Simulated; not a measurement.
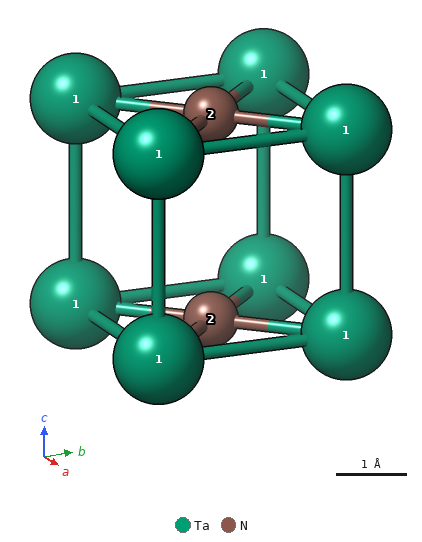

The structure as given in the input (ball-and-stick view of the cell of the calculation, seen at an oblique angle; atoms are numbered from 1 in the order of the input). Near neighbours in the crystal (not all of them lie inside the picture): Ta has 4 N at 2.09 Å and 6 Ta at 2.95 to 3.08 Å; N has 4 Ta at 2.09 Å.

**TaN: single-point calculation**

- system: TaN (P4/mmm, 2 atoms in the cell)
- method: DFT, r2SCAN, plane waves, PAW

The structure was made by swapping elements on the sites of another compound; it need not be a known phase.

**Input file**
```yaml
crystal:
  lattice:
    - [2.9498522762, 0.0, 0.0]
    - [0.0, 2.9498522762, 0.0]
    - [0.0, 0.0, 3.0832547273]
  atoms:
    - { symbol: Ta, position: [0.0, 0.0, 0.0] }
    - { symbol: "N", position: [0.5, 0.5, 0.0] }
basis:
  ecutwfc: 500
kpoints:
  mp_grid: { grid: [18, 18, 18] }
hamiltonian:
  xc: r2scan
scf:
  occupations: { method: gaussian, width: 0.1 }
  NELM: 400
  max_iter: 100
output:
  forces: true
  eigenvalues: true
  stress: true
```

Run on 1 thread of Arm Neoverse N1, 60 GiB of memory available, shared host.

Launched with:
```bash
dft run input.yaml --threads 1 --pin off --max-ram 2560MiB --backend cpu --events-out ev --progress --plain --runs-dir out
```

**Output**
```
Error: YAML parse error: error: line 17 column 3: unknown field `NELM`, expected one of max_iter, algorithm, n_extra_bands, self_checks, convergence, lower_state_search, omitted_lower_state_checks, lower_solution_reach, mixing, occupations, eigensolver, initial_density, exx
  --> <input>:17:3
   |
15 | scf:
16 |   occupations: { method: gaussian, width: 0.1 }
17 |   NELM: 400
   |   ^ unknown field `NELM`, expected one of max_iter, algorithm, n_extra_bands, self_checks, convergence, lower_state_search, omitted_lower_state_checks, lower_solution_reach, mixing, occupations, eigensolver, initial_density, exx
18 |   max_iter: 100
19 | output:
   |
```

**Outcome**

| quantity | value |
| --- | --- |
| outcome | refused by the program |
| space group (tolerance 0.01 Å) | P4/mmm (123) |

This input holds a deliberate fault: a keyword of another program (`scf.NELM`). The program refused the input: “YAML parse error: error: line 17 column 3: unknown field `NELM`, expected one of max_iter, algorithm, n_extra_bands, self_checks, convergence, lower_state_search, omitted_lower_state_checks, lower_solution_reach, mixing, occupations, eigensolver, initial_density, exx --> <input>:17:3 | 15 | scf: 16 | occupations: { …”

Cost: the run behind this (2 atoms in its input) lasted 0.03 s of wall time on one thread of Arm Neoverse N1. The machine was shared, so the time is rough. The program was a development build.
